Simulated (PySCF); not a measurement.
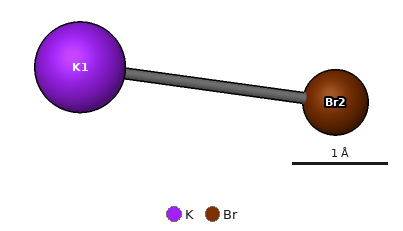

The input geometry (ball-and-stick view, seen at a tilt; atoms are numbered from 1 in the order of the input). Sticks mark near contacts. Bond lengths as drawn: Br–K 2.85 Å.

**KBr: single-point calculation**

The run: single-point calculation of KBr. Method and program: M06-2X/def2-TZVPP, RKS (PySCF 2.14.0).

The geometry comes from this level: PBE0-D4/def2-TZVP.

The input (job.py)
```python
from pyscf import gto, dft

molecule = gto.Mole()
molecule.atom = '''
K      2.318694    -0.868707     1.159158
Br    -2.262947     0.754946    -1.151410
'''
molecule.max_memory = 1860
molecule.unit = 'bohr'
molecule.verbose = 3
molecule.charge = 0
molecule.basis = 'def2-tzvpp'
molecule.build()

mf = dft.RKS(molecule, xc='m06-2x')
mf.grids.level = 5
mf.conv_tol = 1e-10
mf.kernel()
if not mf.converged:
    mf = mf.newton().run(mf.mo_coeff, mf.mo_occ)

e_tot = mf.e_tot
print('E(%s) = %.9f' % ('M06-2X', e_tot))
```

Machine: 1 thread of Arm Neoverse V1, 24 GiB of memory available, shared host.

Run as:
```bash
OMP_NUM_THREADS=1 python job.py
```

What the program printed
```
converged SCF energy = -3174.19585657103
E(M06-2X) = -3174.195856571
```

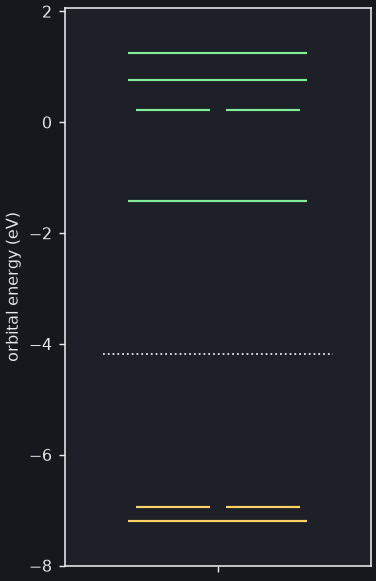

Orbital energies near the frontier; the dotted line parts filled from empty levels, and levels within 0.02 eV of each other stand side by side. Highest filled −6.94 eV, lowest empty −1.42 eV, 5.52 eV apart.

Results in brief

| quantity | value |
| --- | --- |
| outcome | converged |
| total energy | −3174.195857 hartree |
| basis functions | 81 |
| HOMO | −6.94 eV |
| LUMO | −1.42 eV |
| dipole moment | 10.74 D |
| wall time | 11 s |
| peak memory | 0.41 GiB |
